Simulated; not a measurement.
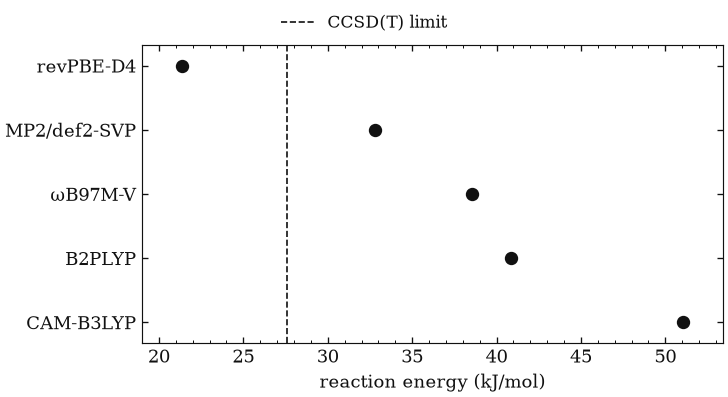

Electronic reaction energy of SiH₄SeO (O[SiH2][SeH]) + H₂Te ([TeH2]) → SiH₄TeSe ([SeH][SiH2][TeH]) + H₂O (O) (SMILES in brackets) at several levels (functionals in def2-TZVPP unless a basis is named), isolated molecules at PBE0-D4 triple-zeta geometries, minima by their frequencies, no zero-point or thermal terms. The line is frozen-core CCSD(T) at the basis limit (MP2 extrapolated from triple and quadruple zeta, plus CCSD(T) less MP2 in a smaller set). B2PLYP holds a correlation term that converges slowly with the basis, so part of the distance to the limit is basis error. No dispersion term is added to B2PLYP and CAM-B3LYP. The distance of MP2/def2-SVP to the limit includes basis error. Core potentials past Kr. The limit lies 9.4 kJ/mol from CCSD(T)/def2-TZVPP, so the line itself is uncertain by a part of that.

Which level comes closest to the line (CCSD(T) limit), and which misses most?

Answer. Closest MP2/def2-SVP (32.8 kJ/mol), against 27.6 kJ/mol; farthest CAM-B3LYP (51.0 kJ/mol).

Give the values.

Answer.
```tsv
level	kJ/mol	less CCSD(T) limit
revPBE-D4	21.4	−6.2
MP2/def2-SVP	32.8	5.2
ωB97M-V	38.5	11.0
B2PLYP	40.9	13.3
CAM-B3LYP	51.0	23.5
CCSD(T) limit	27.6	0.0
```

Caveats: no scalar relativity up to krypton; outer-core shells are correlated without core-valence functions, which makes the correlated values less sure; spin-orbit coupling is left out, and with Te it can shift these values.
